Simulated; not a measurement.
# Calculations on BNH5F

Part 1: Relaxation

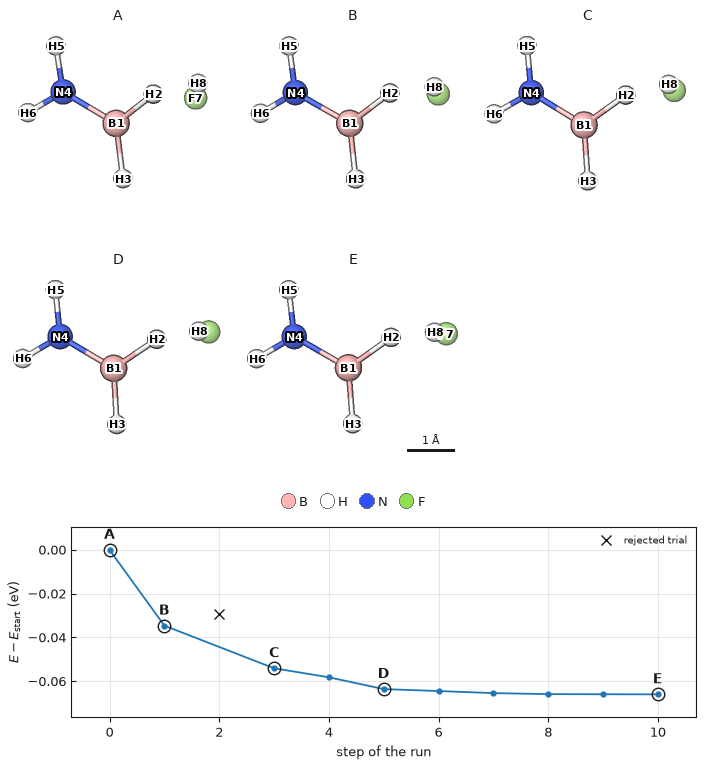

Frames of a relaxation of BNH$_{5}$F, marked on the history of the run. Style: ball-and-stick. Shown at a tilt.

The run was meant to prepare an end point of a later path (reaction) calculation, from a guessed geometry; whether the relaxed structure still is that end point isn't judged here.

Level of theory: RKS PBE0/def2-SVP.

Input file:
```yaml
crystal:
  periodic: [false, false, false]
  atoms:
    - { symbol: B, position_ang: [-0.065194, -0.133144, -0.097717] }
    - { symbol: H, position_ang: [-0.074989, -0.526408, 1.040266] }
    - { symbol: H, position_ang: [0.965669, 0.173441, -0.641431] }
    - { symbol: "N", position_ang: [-1.269472, -0.147843, -0.778702] }
    - { symbol: H, position_ang: [-2.141929, -0.423146, -0.350915] }
    - { symbol: H, position_ang: [-1.362752, 0.110052, -1.749671] }
    - { symbol: F, position_ang: [-0.116435, 2.075619, 1.12944] }
    - { symbol: H, position_ang: [-0.166198, 1.25533, 1.54913] }
basis:
  gaussian: { orbitals: def2-SVP }
hamiltonian:
  xc: pbe0
relax:
  f_tol: 0.03
  max_steps: 50
output:
  orbitals: {}
```

Command:
```bash
dft run input.yaml --threads 1 --pin off --max-ram 2048MiB --backend cpu --events-out ev --progress --plain --runs-dir out
```

> Describe the path.

F7 moves most after the best rigid fit: 0.38 Å. Largest moves by element: F 0.38 Å, H 0.21 Å, N 0.10 Å, B 0.06 Å. Near-neighbour distances that change, for instance: B1–H2 1.204 → 1.219 Å, F7–H8 0.923 → 0.929 Å. After 9 accepted moves (10 points after the start) the energy has fallen by 0.066 eV. Largest force component: 0.4 eV/Å at the start, 0.021 eV/Å at the end. The line search rejected the trial step at point 2 of the run, counted from 0. The run took 19 s on 1 thread of Arm Neoverse V2, on a shared host, peak memory 0.13 GiB. From step 0 to 1: F7 moves most (0.19 Å), energy −0.035 eV. From step 1 to 3: H5 moves most (0.10 Å), energy −0.019 eV. From step 3 to 5: F7 moves most (0.11 Å), energy −0.010 eV. From step 5 to 10: F7 moves most (0.07 Å), energy −0.002 eV.

| step | E − E(0), eV | largest force component, eV/Å | note |
| --- | --- | --- | --- |
| 0 | 0.0000 | 0.4005 |  |
| 1 | -0.0346 | 1.1807 |  |
| 2 | -0.0292 | 1.6076 | rejected |
| 3 | -0.0540 | 0.4485 |  |
| 4 | -0.0582 | 0.3454 |  |
| 5 | -0.0636 | 0.1331 |  |
| 6 | -0.0644 | 0.1934 |  |
| 7 | -0.0654 | 0.1759 |  |
| 8 | -0.0659 | 0.0705 |  |
| 9 | -0.0659 | 0.0493 |  |
| 10 | -0.0660 | 0.0215 |  |

Part 2: Relaxation

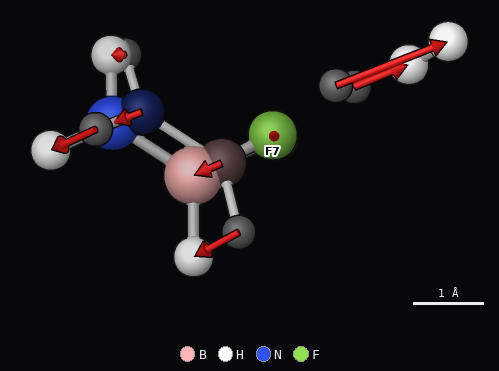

A relaxation of BNH5F. The starting structure is drawn faded, the final one solid; red arrows show the displacements, at their true length. The two geometries are superimposed by the best rigid fit.

A ball-and-stick model, seen face on.

The run was meant to prepare an end point of a later path (reaction) calculation, from a guessed geometry; whether the relaxed structure still is that end point isn't judged here.

Method: RKS PBE0/def2-SVP.

The input:
```yaml
crystal:
  periodic: [false, false, false]
  atoms:
    - { symbol: B, position_ang: [-0.069828, 0.420792, -0.41137] }
    - { symbol: H, position_ang: [-0.174131, 0.054886, 1.956774] }
    - { symbol: H, position_ang: [0.848314, -0.363928, -0.432274] }
    - { symbol: "N", position_ang: [-1.342867, 0.048698, -0.836908] }
    - { symbol: H, position_ang: [-1.554158, -0.880128, -1.171424] }
    - { symbol: H, position_ang: [-2.126118, 0.689715, -0.850518] }
    - { symbol: F, position_ang: [0.150488, 1.678284, -0.029812] }
    - { symbol: H, position_ang: [0.037001, 0.735581, 1.875932] }
basis:
  gaussian: { orbitals: def2-SVP }
hamiltonian:
  xc: pbe0
relax:
  f_tol: 0.03
  max_steps: 50
```

Run as
```bash
dft run input.yaml --threads 1 --pin off --max-ram 2048MiB --backend cpu --events-out ev --progress --plain --runs-dir out
```

Question: Atoms of which element are displaced furthest, and by how much?

Answer: Hydrogen: up to 1.75 Å, against 0.70 Å for fluorine.

Question: What happened in the run?

Answer: The energy falls by 0.192 eV in 25 accepted moves (27 points after the start). The largest force component goes from 1.7 to 0.022 eV/Å. The line search rejected the trial steps at points 10, 15 of the run, counted from 0. The forces were under the threshold at step 11 (counted from 0), but the run went on from there. The largest move after the best rigid fit is that of H2, 1.75 Å. Largest moves by element: H 1.75 Å, F 0.70 Å, N 0.48 Å, B 0.45 Å. Among the contacts that change: H2–H8 0.717 → 0.762 Å, B1–F7 1.332 → 1.340 Å.

Part 3: Path

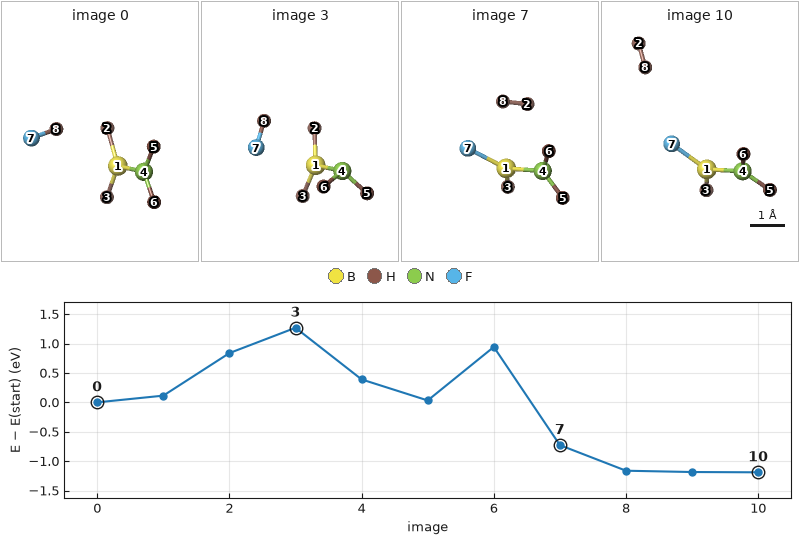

NEB run on BNH$_{5}$F. Images are numbered from 0 (start) to 10 (end). Style: ball-and-stick. Shown from a free direction.

Theory: RKS PBE0/def2-SVP. Set-up: 9 movable images; climbing image; force threshold 0.05 eV/Å; iteration limit 60; starting path through a guess of the saddle point.

> Read off the barrier and say what moves.

The energy climbs by 1.27 eV to image 3 and then falls by 2.46 eV, so the end point sits at −1.19 eV. The profile has 2 maxima (images 3, 6) with a dip at image 5 (+0.03 eV), so the process runs in steps. The path has more than one stage, and so few images may leave a stage unresolved. Breaking: B1–H2 (1.22 → 1.23 at the top → 4.32 Å), F7–H8 (0.93 → 0.93 at the top → 2.49 Å). Forming: B1–F7 (2.83 → 2.05 at the top → 1.34 Å), H2–H8 (1.65 → 1.82 at the top → 0.76 Å). The band converged in 44 iterations. The largest component of the band force went from 18 to 0.043 eV/Å. The climbing image converged on the top of the path. Its vibrational analysis gives one imaginary mode (580i cm⁻¹), as a transition state must have.

Cost: 8.8 min on 1 thread of Arm Neoverse V2, with other jobs on the host, peak memory 0.12 GiB.
